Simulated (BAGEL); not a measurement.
# CH4F2NSi (SMILES [CH2][Si](N)(F)F) at ROHF/def2-SVP (density fitting with qzvpp-jkfit)

Aim: the vertical doublet–quartet gap of CH4F2NSi at ROHF/def2-SVP (density fitting with qzvpp-jkfit), from 2 runs. 

The results are computed with BAGEL 1.2.2.

### Step 1. The molecule

CH4F2NSi: 9 atoms, total charge 0, spin state doublet. SMILES: `[CH2][Si](N)(F)F`. The coordinates come from a PBE0-D4/def2-TZVP relaxation. This is one conformer, not always the lowest.

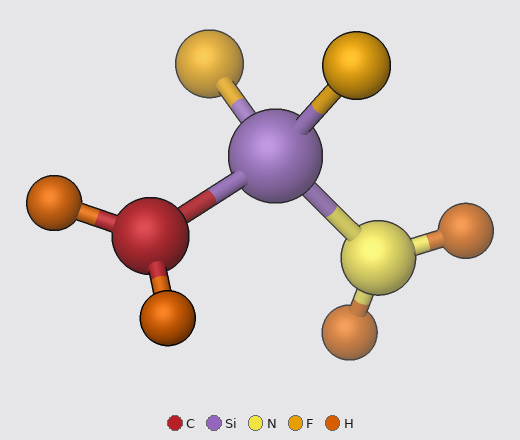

Viewed from a chosen angle; carbon red, silicon purple, nitrogen yellow, fluorine amber, hydrogen orange.

### Step 2. A single-point energy at ROHF/def2-SVP (density fitting with qzvpp-jkfit)

input.json reads:

```json
{ "bagel": [

{
  "title": "molecule",
  "basis": "svp",
  "df_basis": "qzvpp-jkfit",
  "angstrom": true,
  "geometry": [
    { "atom": "C", "xyz": [   -0.763100,    1.160900,   -0.667300 ] },
    { "atom": "Si", "xyz": [    0.513100,   -0.062600,   -0.222300 ] },
    { "atom": "N", "xyz": [    0.040900,   -1.027100,    1.079700 ] },
    { "atom": "F", "xyz": [    0.867500,   -0.865400,   -1.552600 ] },
    { "atom": "F", "xyz": [    1.891100,    0.605000,    0.209000 ] },
    { "atom": "H", "xyz": [   -1.341000,    1.694200,    0.079700 ] },
    { "atom": "H", "xyz": [   -0.975600,    1.430100,   -1.696400 ] },
    { "atom": "H", "xyz": [   -0.863600,   -1.465700,    1.112900 ] },
    { "atom": "H", "xyz": [    0.719500,   -1.515700,    1.640200 ] }
  ]
},
{
  "title": "rohf",
  "nopen": 1
},
{
  "title": "print",
  "file": "orbitals.molden",
  "orbitals": true
}

]}
```

Run with:

```console
$ BAGEL_NUM_THREADS=1 BAGEL input.json > input.out
```

The program printed:

```text
* using 1 threads per process

  ===============================================================
  ===============================================================

  *** Geometry ***

  { "atom" : "C", "xyz" : [     -1.442050,      2.193783,     -1.261014 ] },
  { "atom" : "Si", "xyz" : [      0.969618,     -0.118297,     -0.420086 ] },
  { "atom" : "N", "xyz" : [      0.077290,     -1.940938,      2.040337 ] },
  { "atom" : "F", "xyz" : [      1.639337,     -1.635369,     -2.933989 ] },
  { "atom" : "F", "xyz" : [      3.573661,      1.143284,      0.394953 ] },
  { "atom" : "H", "xyz" : [     -2.534123,      3.201574,      0.150611 ] },
  { "atom" : "H", "xyz" : [     -1.843617,      2.702497,     -3.205731 ] },
  { "atom" : "H", "xyz" : [     -1.631967,     -2.769772,      2.103076 ] },
  { "atom" : "H", "xyz" : [      1.359658,     -2.864258,      3.099529 ] },

  Number of auxiliary basis functions:      506

  Since a DF basis is specified, we compute 2- and 3-index integrals:
    o Being stored without compression. Storage requirement is 0.036 GB

  Number of basis functions:       94
  Number of electrons      :       49

    * METHOD: MOLECULE                             0.27

  *** Open-shell HF ***

  === Nuclear Repulsion ===
   250.6697114422

      * DIIS with orbital gradients will be used.

  === ROHF iteration (svp) ===
      0       -581.98798945          0.03986271           0.17
      1       -582.18576224          0.02275902           0.16
      2       -582.23911008          0.01279832           0.17
      3       -582.26496879          0.00071468           0.17
      4       -582.26506780          0.00026278           0.17
      5       -582.26508132          0.00004381           0.17
      6       -582.26508223          0.00001861           0.16
      7       -582.26508241          0.00000937           0.17
      8       -582.26508249          0.00000368           0.17
      9       -582.26508250          0.00000156           0.17
     10       -582.26508250          0.00000074           0.18
     11       -582.26508250          0.00000026           0.17
     12       -582.26508251          0.00000011           0.18
     13       -582.26508250          0.00000004           0.17
     14       -582.26508250          0.00000002           0.17
     15       -582.26508250          0.00000001           0.17
    * SCF iteration converged.

    * S^2 (ROHF) is 0.7500

    * Permanent dipole moment:
           (    0.958258,     0.236599,    -0.507628) a.u.

    * METHOD: ROHF                                 2.94

    * METHOD: PRINT                                0.02

  ===============================================================
```

It took 3.6 s on 1 thread of Arm Neoverse V1, shared host; peak memory 0.14 GiB.

### Step 3. The quartet at the same level

job.json reads:

```json
{ "bagel" : [

{
  "title" : "molecule",
  "basis" : "svp",
  "df_basis" : "qzvpp-jkfit",
  "angstrom" : "true",
  "geometry" : [
    { "atom" : "C", "xyz" : [      -0.763100,       1.160900,      -0.667300 ] },
    { "atom" : "Si", "xyz" : [       0.513100,      -0.062600,      -0.222300 ] },
    { "atom" : "N", "xyz" : [       0.040900,      -1.027100,       1.079700 ] },
    { "atom" : "F", "xyz" : [       0.867500,      -0.865400,      -1.552600 ] },
    { "atom" : "F", "xyz" : [       1.891100,       0.605000,       0.209000 ] },
    { "atom" : "H", "xyz" : [      -1.341000,       1.694200,       0.079700 ] },
    { "atom" : "H", "xyz" : [      -0.975600,       1.430100,      -1.696400 ] },
    { "atom" : "H", "xyz" : [      -0.863600,      -1.465700,       1.112900 ] },
    { "atom" : "H", "xyz" : [       0.719500,      -1.515700,       1.640200 ] }
  ]
},

{ "title" : "rohf", "nopen" : 3 },

{ "title" : "print", "file" : "orbitals.molden", "orbitals" : "true" }

]}
```

Run with:

```console
$ BAGEL_NUM_THREADS=1 BAGEL job.json > job.out
```

The program printed:

```text
* using 1 threads per process

  ===============================================================
  ===============================================================

  *** Geometry ***

  { "atom" : "C", "xyz" : [     -1.442050,      2.193783,     -1.261014 ] },
  { "atom" : "Si", "xyz" : [      0.969618,     -0.118297,     -0.420086 ] },
  { "atom" : "N", "xyz" : [      0.077290,     -1.940938,      2.040337 ] },
  { "atom" : "F", "xyz" : [      1.639337,     -1.635369,     -2.933989 ] },
  { "atom" : "F", "xyz" : [      3.573661,      1.143284,      0.394953 ] },
  { "atom" : "H", "xyz" : [     -2.534123,      3.201574,      0.150611 ] },
  { "atom" : "H", "xyz" : [     -1.843617,      2.702497,     -3.205731 ] },
  { "atom" : "H", "xyz" : [     -1.631967,     -2.769772,      2.103076 ] },
  { "atom" : "H", "xyz" : [      1.359658,     -2.864258,      3.099529 ] },

  Number of auxiliary basis functions:      506

  Since a DF basis is specified, we compute 2- and 3-index integrals:
    o Being stored without compression. Storage requirement is 0.036 GB

  Number of basis functions:       94
  Number of electrons      :       49

    * METHOD: MOLECULE                             0.27

  *** Open-shell HF ***

  === Nuclear Repulsion ===
   250.6697114422

      * DIIS with orbital gradients will be used.

  === ROHF iteration (svp) ===
      0       -581.72110126          0.03500233           0.17
      1       -581.91366512          0.02182642           0.17
      2       -581.97343226          0.01308175           0.17
      3       -582.00388796          0.00138164           0.17
      4       -582.00619872          0.00060618           0.17
      5       -582.00673583          0.00034650           0.16
      6       -582.00695389          0.00013769           0.16
      7       -582.00698225          0.00006675           0.16
      8       -582.00699043          0.00004284           0.17
      9       -582.00699549          0.00002704           0.17
     10       -582.00699790          0.00001967           0.16
     11       -582.00699926          0.00001395           0.17
     12       -582.00699985          0.00000977           0.17
     13       -582.00700021          0.00000484           0.17
     14       -582.00700026          0.00000173           0.17
     15       -582.00700027          0.00000093           0.17
     16       -582.00700027          0.00000059           0.17
     17       -582.00700027          0.00000040           0.17
     18       -582.00700028          0.00000028           0.16
     19       -582.00700028          0.00000018           0.17
     20       -582.00700028          0.00000014           0.17
     21       -582.00700028          0.00000010           0.17
     22       -582.00700028          0.00000005           0.17
     23       -582.00700028          0.00000003           0.17
     24       -582.00700028          0.00000002           0.16
     25       -582.00700028          0.00000001           0.16
     26       -582.00700028          0.00000001           0.17
    * SCF iteration converged.

    * S^2 (ROHF) is 3.7500

    * Permanent dipole moment:
           (    0.506549,    -0.778373,     0.066989) a.u.

    * METHOD: ROHF                                 4.73

    * METHOD: PRINT                                0.02

  ===============================================================
```

It took 5.4 s on 1 thread of Arm Neoverse V1, shared host; peak memory 0.14 GiB.

### Step 4. What came out

Level: ROHF/def2-SVP (density fitting with qzvpp-jkfit).

```
                                        quantity          value
                           doublet: total energy  -582.26508 Eh
                          doublet: dipole moment         2.82 D
                                   doublet: ⟨S²⟩          0.750
                           quartet: total energy  -582.00700 Eh
                          quartet: dipole moment         2.37 D
                                   quartet: ⟨S²⟩          3.750
vertical energy of the quartet above the doublet       7.023 eV
```

**Reading.** At this shape the quartet lies 7.02 eV (162 kcal/mol) above the doublet.
